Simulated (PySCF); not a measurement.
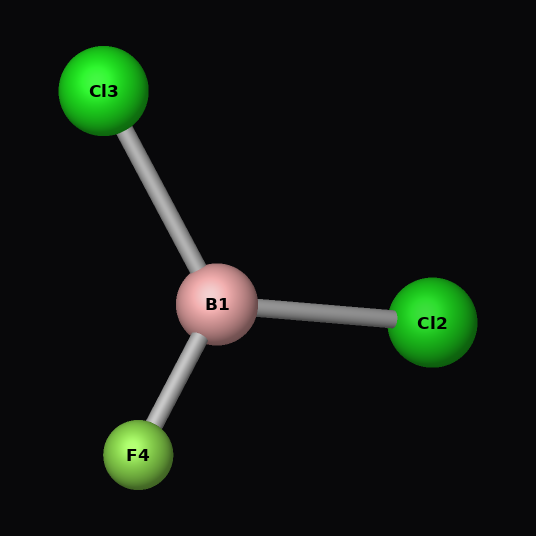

Atoms carry their numbers in the input. The computed structure is the end point of a PBE0-D4/def2-TZVP optimisation. No frequency run is at hand to confirm it as a minimum.

What are the angles Cl2–B1–Cl3, Cl2–B1–F4?

```csv
angle,degrees
Cl2–B1–Cl3,121.5
Cl2–B1–F4,119.3
```

Run time: the PBE0-D4/def2-TZVP relaxation behind this (4 atoms in its input) took 17 s of wall time on 4 threads of Arm Neoverse V2. The host was shared, so the time is rough.
